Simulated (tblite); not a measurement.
# Saddle-point search, with input and output: C₃H₄F₃NS

- system: C₃H₄F₃NS, SMILES CNC(=S)C(F)(F)F
- method: GFN2-xTB saddle search (eigenvector following) and harmonic vibrations, gas phase (tblite 0.8.0)

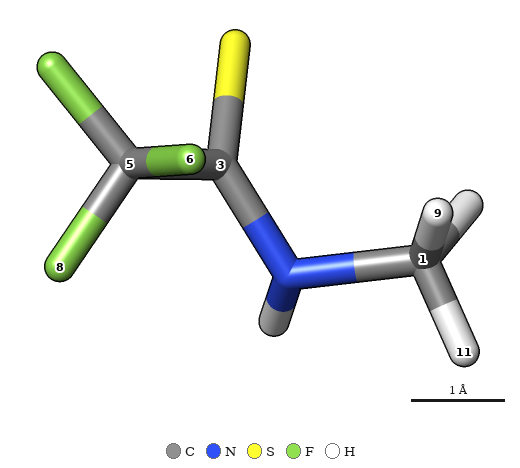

Fig. 1: The starting structure (stick view, seen at a tilt; atoms are numbered from 1 in the order of the input). Bond lengths as drawn: C–C 1.53 Å, C–F 1.33 to 1.34 Å, C–H 1.09 Å, C–N 1.40 to 1.46 Å, C–S 1.62 Å and H–N 1.02 Å.

**Key numbers**

| quantity | value |
| --- | --- |
| outcome | converged |
| total energy | −783.4290 eV |
| point group | C1 |
| hardware | 1 CPU thread, shared host |
| wall time | 2.2 s |
| peak memory | 0.19 GiB |

**Input file**
```
{"job": {"xc": "GFN2-xTB", "basis": "xTB", "kind": "saddle"}, "charge": 0, "multiplicity": 1}
C     -1.721804     0.102998    -0.318904
N     -0.387677    -0.370411    -0.686413
C      0.499036    -0.500648     0.385885
S      0.344002    -1.442102     1.691785
C      1.690244     0.442592     0.250800
F      1.294391     1.719855     0.381631
F      2.639147     0.233318     1.162772
F      2.269053     0.338487    -0.952818
H     -1.615308     1.060256     0.188490
H     -2.263559    -0.590428     0.332576
H     -2.279937     0.253304    -1.239595
H     -0.467588    -1.247219    -1.196208
```

The first line tells a small driver script what to run in tblite; the rest is the geometry in Å.

Launched with:
```bash
OMP_NUM_THREADS=1 python <driver script> task.json out
```

**Output**
```
step      E/eV     max force
  0    -783.42648   0.0389
  1    -783.42781   0.1475
  2    -783.42735   0.0378
  3    -783.42871   0.0477
  4    -783.42867   0.0841
  5    -783.42880   0.0510
  6    -783.42899   0.0028
lowest wavenumbers (cm-1): -280.1 25.9 144.9 159.0 196.0 232.6
```

**Trajectory as extended XYZ (Å, eV, eV/Å), 7 frames, from step=0 to step=6**
```
12
Properties=species:S:1:pos:R:3:forces:R:3 step=0 energy=-783.42648
C    -1.7218    0.1030   -0.3189   -0.0020  -0.0040   0.0030
N    -0.3877   -0.3704   -0.6864    0.0030   0.0050  -0.0050
C     0.4990   -0.5006    0.3859   -0.0020   0.0020   0.0000
S     0.3440   -1.4421    1.6918   -0.0190   0.0090   0.0090
C     1.6902    0.4426    0.2508    0.0030  -0.0030   0.0010
F     1.2944    1.7199    0.3816    0.0070  -0.0020  -0.0040
F     2.6391    0.2333    1.1628    0.0030  -0.0030   0.0010
F     2.2691    0.3385   -0.9528    0.0040  -0.0100   0.0020
H    -1.6153    1.0603    0.1885   -0.0080   0.0010  -0.0040
H    -2.2636   -0.5904    0.3326    0.0110  -0.0070   0.0140
H    -2.2799    0.2533   -1.2396   -0.0120  -0.0160   0.0070
H    -0.4676   -1.2472   -1.1962    0.0120   0.0290  -0.0230
12
Properties=species:S:1:pos:R:3:forces:R:3 step=1 energy=-783.42781
C    -1.7231    0.1128   -0.3035   -0.0540  -0.0020  -0.0070
N    -0.3905   -0.3421   -0.7027   -0.0080  -0.0190   0.0280
C     0.5000   -0.5064    0.3637    0.0020  -0.0320   0.0290
S     0.3570   -1.5139    1.6234    0.0070   0.0570  -0.0660
C     1.6894    0.4426    0.2593    0.0650   0.0310  -0.0040
F     1.2822    1.7233    0.3078    0.0600  -0.1080  -0.0070
F     2.5875    0.2783    1.2343   -0.0880   0.0310  -0.1120
F     2.3382    0.2834   -0.9073   -0.0590   0.0290   0.1320
H    -1.6226    1.0980    0.1528   -0.0210  -0.0500  -0.0200
H    -2.2123   -0.5668    0.4073    0.0390   0.0600  -0.0610
H    -2.3289    0.1993   -1.2050    0.0520  -0.0080   0.0860
H    -0.4769   -1.2084   -1.2301    0.0040   0.0110   0.0020
12
Properties=species:S:1:pos:R:3:forces:R:3 step=2 energy=-783.42735
C    -1.7189    0.1088   -0.3169    0.0060   0.0020   0.0020
N    -0.3876   -0.3669   -0.6937    0.0000   0.0040  -0.0050
C     0.4991   -0.5037    0.3784   -0.0010   0.0050  -0.0050
S     0.3509   -1.4714    1.6654   -0.0040  -0.0100   0.0080
C     1.6868    0.4453    0.2558   -0.0170  -0.0110   0.0030
F     1.2893    1.7223    0.3698   -0.0140   0.0270   0.0010
F     2.6233    0.2446    1.1813    0.0210  -0.0090   0.0300
F     2.2823    0.3307   -0.9383    0.0180  -0.0090  -0.0320
H    -1.6119    1.0783    0.1662    0.0000   0.0070  -0.0040
H    -2.2421   -0.5739    0.3605    0.0010  -0.0070   0.0150
H    -2.2948    0.2315   -1.2300   -0.0130  -0.0070  -0.0080
H    -0.4765   -1.2457   -1.1987    0.0020   0.0070  -0.0070
12
Properties=species:S:1:pos:R:3:forces:R:3 step=3 energy=-783.42871
C    -1.7217    0.1123   -0.3076   -0.0230   0.0000  -0.0020
N    -0.3898   -0.3488   -0.7011   -0.0010   0.0000   0.0050
C     0.4997   -0.5059    0.3666    0.0000  -0.0090   0.0070
S     0.3555   -1.5041    1.6316    0.0010   0.0130  -0.0170
C     1.6883    0.4433    0.2596    0.0230   0.0110  -0.0030
F     1.2850    1.7225    0.3295    0.0190  -0.0330  -0.0040
F     2.5967    0.2662    1.2199   -0.0290   0.0110  -0.0340
F     2.3222    0.2995   -0.9144   -0.0170   0.0070   0.0440
H    -1.6205    1.0971    0.1471   -0.0090  -0.0190  -0.0080
H    -2.2152   -0.5630    0.4013    0.0150   0.0230  -0.0210
H    -2.3230    0.1992   -1.2100    0.0200  -0.0040   0.0340
H    -0.4771   -1.2182   -1.2226    0.0010   0.0000  -0.0010
12
Properties=species:S:1:pos:R:3:forces:R:3 step=4 energy=-783.42867
C    -1.7236    0.1137   -0.3006    0.0270  -0.0080  -0.0030
N    -0.3918   -0.3409   -0.7025    0.0020  -0.0040   0.0050
C     0.5007   -0.5072    0.3614    0.0000  -0.0030   0.0050
S     0.3629   -1.5211    1.6143    0.0030   0.0110  -0.0150
C     1.6888    0.4432    0.2590    0.0370   0.0270  -0.0060
F     1.2819    1.7234    0.2883    0.0370  -0.0700  -0.0020
F     2.5766    0.2910    1.2434   -0.0490   0.0180  -0.0650
F     2.3487    0.2710   -0.8982   -0.0330   0.0190   0.0750
H    -1.6255    1.0939    0.1608    0.0100   0.0310   0.0140
H    -2.2118   -0.5670    0.4035   -0.0120  -0.0250   0.0240
H    -2.3275    0.2056   -1.1978   -0.0210   0.0000  -0.0360
H    -0.4794   -1.2058   -1.2317   -0.0010   0.0030   0.0030
12
Properties=species:S:1:pos:R:3:forces:R:3 step=5 energy=-783.42880
C    -1.7249    0.1144   -0.2989   -0.0290   0.0020  -0.0020
N    -0.3925   -0.3342   -0.7056   -0.0050  -0.0060   0.0040
C     0.5002   -0.5064    0.3573    0.0000  -0.0050   0.0020
S     0.3620   -1.5285    1.6034    0.0010   0.0060  -0.0060
C     1.6899    0.4424    0.2611   -0.0010  -0.0070  -0.0040
F     1.2869    1.7216    0.2859   -0.0050   0.0110   0.0010
F     2.5700    0.2906    1.2500    0.0030  -0.0020   0.0050
F     2.3570    0.2681   -0.8894    0.0000  -0.0010  -0.0030
H    -1.6298    1.1049    0.1453   -0.0090  -0.0310  -0.0100
H    -2.1993   -0.5611    0.4234    0.0150   0.0300  -0.0320
H    -2.3406    0.1846   -1.1932    0.0290   0.0000   0.0420
H    -0.4788   -1.1965   -1.2392    0.0000   0.0010   0.0030
12
Properties=species:S:1:pos:R:3:forces:R:3 step=6 energy=-783.42899
C    -1.7241    0.1135   -0.3008   -0.0010   0.0000   0.0000
N    -0.3920   -0.3391   -0.7037    0.0000  -0.0010   0.0000
C     0.5003   -0.5064    0.3601    0.0000  -0.0010   0.0000
S     0.3612   -1.5207    1.6122    0.0000   0.0010  -0.0010
C     1.6894    0.4428    0.2597    0.0010   0.0000   0.0000
F     1.2857    1.7221    0.2932    0.0010  -0.0010   0.0000
F     2.5761    0.2870    1.2423   -0.0010   0.0000  -0.0010
F     2.3486    0.2741   -0.8960   -0.0010   0.0000   0.0020
H    -1.6270    1.0986    0.1527    0.0000  -0.0020   0.0000
H    -2.2070   -0.5644    0.4114    0.0010   0.0010  -0.0020
H    -2.3324    0.1956   -1.1974    0.0020   0.0000   0.0020
H    -0.4788   -1.2034   -1.2338    0.0000   0.0000   0.0000
```

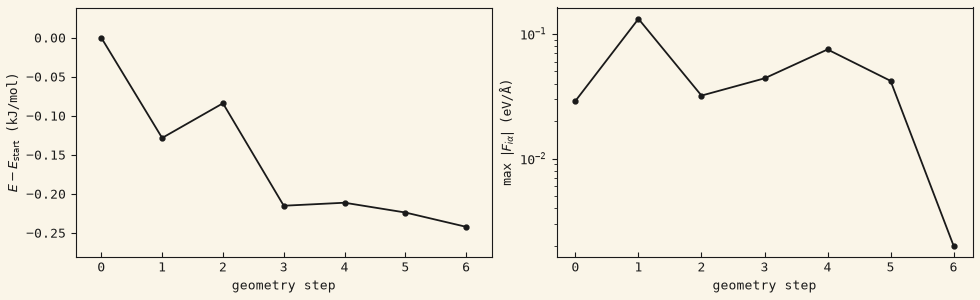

Fig. 2: Progress of the saddle-point search, step by step (steps are counted from 0).

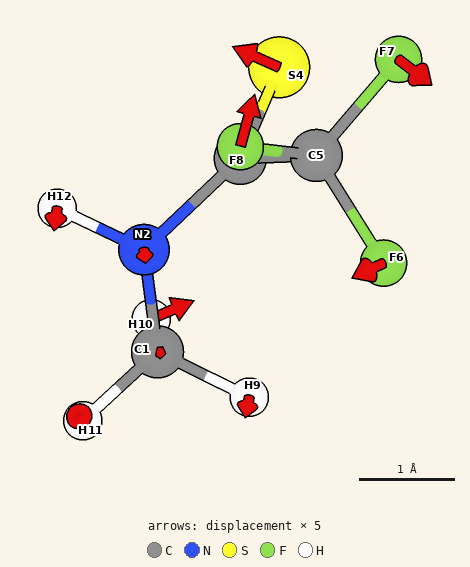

Fig. 3: The starting structure with the displacements as red arrows, magnified 5 times (ball-and-stick view, seen at an oblique angle). The two geometries are laid on each other by the best rigid fit. The largest moves after the best rigid fit, 0.12 Å, are those of S4, F7 and F8. By element the largest moves are F 0.12 Å, S 0.11 Å, H 0.10 Å, N 0.04 Å, C 0.03 Å. The energy falls by 0.24 kJ/mol in 6 geometry steps. The largest force component goes from 0.029 to 0.002 eV/Å. (Atoms are counted from 1 in the order of the input.)

Hardware: one thread of Arm Neoverse V1. The machine was shared with other jobs.
